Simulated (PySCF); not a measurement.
## Single-point calculation, with input and output: AlH$_{3}$Cl (charge −1)

AlH$_{3}$Cl, charge −1, SMILES [H][Al-]([H])([H])[Cl], computed with CCSDT/STO-3G, RHF (PySCF 2.14.0).

A bond length was changed on purpose from its optimised value.

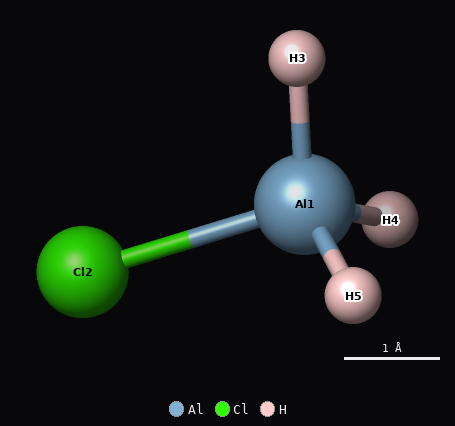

The structure as given in the input (ball-and-stick view, seen at a tilt; atoms are numbered from 1 in the order of the input). Sticks mark near contacts.

Key numbers:

- outcome: converged
- total energy: −695.345378 hartree
- SCF energy: −695.290698 hartree
- correlation energy: −0.054680 hartree
- basis functions: 21
- T1 diagnostic: 0.006
- HOMO of the SCF reference: −2.17 eV
- LUMO of the SCF reference: 16.02 eV
- hardware: 1 thread of Intel Xeon @ 2.50GHz (Skylake/Cascade Lake), 16 GiB of memory available, shared host
- wall time: 1.3 s
- peak memory: 0.12 GiB

Remarks:

Also noted for this run: dipole of an ion depends on the origin.

Input file (job.py):
```python
from pyscf import gto, cc

mol = gto.M(
    atom='input.xyz',
    charge=-1,
    verbose=4,
    basis='sto-3g',
    max_memory=1860,
)

mf = mol.RHF()
mf.conv_tol = 1e-10
mf.kernel()
if not mf.converged:
    mf = mf.newton().run(mf.mo_coeff, mf.mo_occ)

mycc = cc.CCSDT(mf, frozen=10)
mycc.kernel()
e_final = mycc.e_tot
print(f'total energy: {e_final:.8f} hartree')
```

File input.xyz:
```
5

Al    -0.005710     0.004176    -0.553413
Cl     0.013850    -0.018360     1.961810
H      1.528840     0.015436    -1.036193
H     -0.778650     1.338146    -1.009643
H     -0.771370    -1.324374    -1.039363
```

Run as:
```bash
OMP_NUM_THREADS=1 python job.py
```

The program's output:
```
PySCF version 2.14.0

[INPUT] num. atoms = 5
[INPUT] num. electrons = 34
[INPUT] charge = -1
[INPUT] spin (= nelec alpha-beta = 2S) = 0
[INPUT] symmetry False subgroup None
[INPUT] Mole.unit = angstrom
[INPUT] Symbol           X                Y                Z      unit          X                Y                Z       unit  Magmom
[INPUT]  1 Al    -0.005710000000   0.004176000000  -0.553413000000 AA   -0.010790336171   0.007891496296  -1.045799003774 Bohr   0.0
[INPUT]  2 Cl     0.013850000000  -0.018360000000   1.961810000000 AA    0.026172706825  -0.034695371647   3.707283608433 Bohr   0.0
[INPUT]  3 H      1.528840000000   0.015436000000  -1.036193000000 AA    2.889088888280   0.029169812459  -1.958120982191 Bohr   0.0
[INPUT]  4 H     -0.778650000000   1.338146000000  -1.009643000000 AA   -1.471435246893   2.528729454682  -1.907948753584 Bohr   0.0
[INPUT]  5 H     -0.771370000000  -1.324374000000  -1.039363000000 AA   -1.457678040706  -2.502704146495  -1.964111414006 Bohr   0.0

nuclear repulsion = 67.9480666838688
number of shells = 13
number of NR pGTOs = 63
number of NR cGTOs = 21
basis = sto-3g
ecp = {}

******** <class 'pyscf.scf.hf.RHF'> ********
method = RHF
initial guess = minao
damping factor = 0
level_shift factor = 0
DIIS = <class 'pyscf.scf.diis.CDIIS'>
diis_start_cycle = 1
diis_space = 8
diis_damp = 0
SCF conv_tol = 1e-10
SCF conv_tol_grad = None
SCF max_cycles = 50
direct_scf = True
direct_scf_tol = 1e-13
Set gradient conv threshold to 1e-05
Initial guess from minao.
init E= -694.260871712587
  HOMO = -0.31746741902403  LUMO = 0.175896138647905  gap/eV = 13.42511
cycle= 1 E= -695.272807091626  delta_E= -1.01  |g|= 0.152  |ddm|= 1.96
  HOMO = -0.0521949240710492  LUMO = 0.575834499107022  gap/eV = 17.08955
cycle= 2 E= -695.289507580438  delta_E= -0.0167  |g|= 0.0388  |ddm|= 0.355
  HOMO = -0.0776715590894709  LUMO = 0.591449269038311  gap/eV = 18.20771
cycle= 3 E= -695.290685696548  delta_E= -0.00118  |g|= 0.00435  |ddm|= 0.108
  HOMO = -0.0797177563190619  LUMO = 0.588792772081898  gap/eV = 18.19110
cycle= 4 E= -695.290698084301  delta_E= -1.24e-05  |g|= 0.000376  |ddm|= 0.0114
  HOMO = -0.0796209613632425  LUMO = 0.588628219063746  gap/eV = 18.18399
cycle= 5 E= -695.290698172424  delta_E= -8.81e-08  |g|= 2.89e-05  |ddm|= 0.000955
  HOMO = -0.0796074916929048  LUMO = 0.588642851442582  gap/eV = 18.18402
cycle= 6 E= -695.290698172906  delta_E= -4.83e-10  |g|= 2.87e-06  |ddm|= 6.7e-05
  HOMO = -0.0796072620164955  LUMO = 0.588642795533668  gap/eV = 18.18401
cycle= 7 E= -695.290698172911  delta_E= -4.89e-12  |g|= 3.36e-07  |ddm|= 5.27e-06
  HOMO = -0.0796072421337186  LUMO = 0.588642735791731  gap/eV = 18.18401
Extra cycle  E= -695.290698172912  delta_E= -7.96e-13  |g|= 7.36e-08  |ddm|= 5.79e-07
converged SCF energy = -695.290698172912

******** <class 'pyscf.cc.rccsdt.RCCSDT'> ********
RCCSDT nocc = 7, nmo = 11
Allocating only the i<=j<=k part of the T3 amplitude in memory
frozen orbitals 10
max_cycle = 50
conv_tol = 1e-07
conv_tol_normt = 1e-06
diis with the T3 amplitude
diis_space = 6
diis_start_cycle = 0
diis_start_energy_diff = 1e+09
einsum_backend: numpy
_make_eris_incore_RCCSDT
blksize  7    blksize_oovv  4    blksize_oooo  4    blksize_vvvv  1

WARN: A large `blksize` is being used, which may cause large memory consumption
      for storing contraction intermediates. If memory is sufficient, consider using
      `pyscf.cc.rccsdt_highm.RCCSDT` instead.

Approximate memory usage estimate
    T3 memory                42.0 KB
    R3 memory                42.0 KB
    Symmetrized T3 memory    28.0 KB
    ERIs memory               114 KB
    T1-ERIs memory            114 KB
    Intermediates memory      114 KB
    Block workspace          88.0 KB
    T3 einsum buffer         88.0 KB
Total estimated memory        631 KB
Init t2, MP2 energy = -695.328085590986  E_corr(MP2) -0.037387418074
Init E_corr(RCCSDT) = -0.0373874180744324
cycle =  1  E_corr(RCCSDT) = -0.048084426371  dE = -1.069700829631e-02  norm(d tamps) = 4.66816780e-02
cycle =  2  E_corr(RCCSDT) = -0.052199600894  dE = -4.115174523099e-03  norm(d tamps) = 1.77272102e-02
cycle =  3  E_corr(RCCSDT) = -0.054580054425  dE = -2.380453531601e-03  norm(d tamps) = 6.88457256e-03
cycle =  4  E_corr(RCCSDT) = -0.054676406067  dE = -9.635164111764e-05  norm(d tamps) = 8.70402326e-04
cycle =  5  E_corr(RCCSDT) = -0.054681250731  dE = -4.844664428100e-06  norm(d tamps) = 3.29893900e-04
cycle =  6  E_corr(RCCSDT) = -0.054680629928  dE =  6.208031102309e-07  norm(d tamps) = 7.24632698e-05
cycle =  7  E_corr(RCCSDT) = -0.054679986593  dE =  6.433351814605e-07  norm(d tamps) = 2.19396540e-05
cycle =  8  E_corr(RCCSDT) = -0.054679855186  dE =  1.314062002544e-07  norm(d tamps) = 7.75882584e-06
cycle =  9  E_corr(RCCSDT) = -0.054679762637  dE =  9.254941648468e-08  norm(d tamps) = 3.05460341e-06
cycle = 10  E_corr(RCCSDT) = -0.054679770215  dE = -7.577680496973e-09  norm(d tamps) = 8.78540327e-07
RCCSDT converged
E(RCCSDT) = -695.3453779431266   E_corr = -0.05467977021475847
E_corr(same-spin) = -0.000931478047725533
E_corr(oppo-spin) = -0.0537482921670329
total energy: -695.34537794 hartree
```

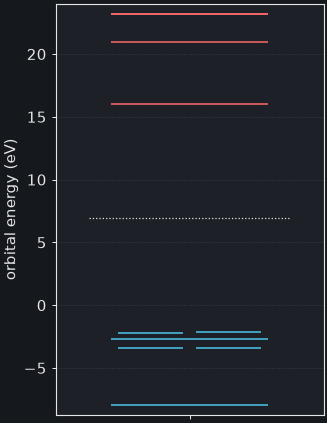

Orbital energies near the frontier (SCF reference); the dotted line parts filled from empty levels, and levels within 0.02 eV of each other stand side by side. Highest filled −2.17 eV, lowest empty 16.02 eV, 18.19 eV apart.
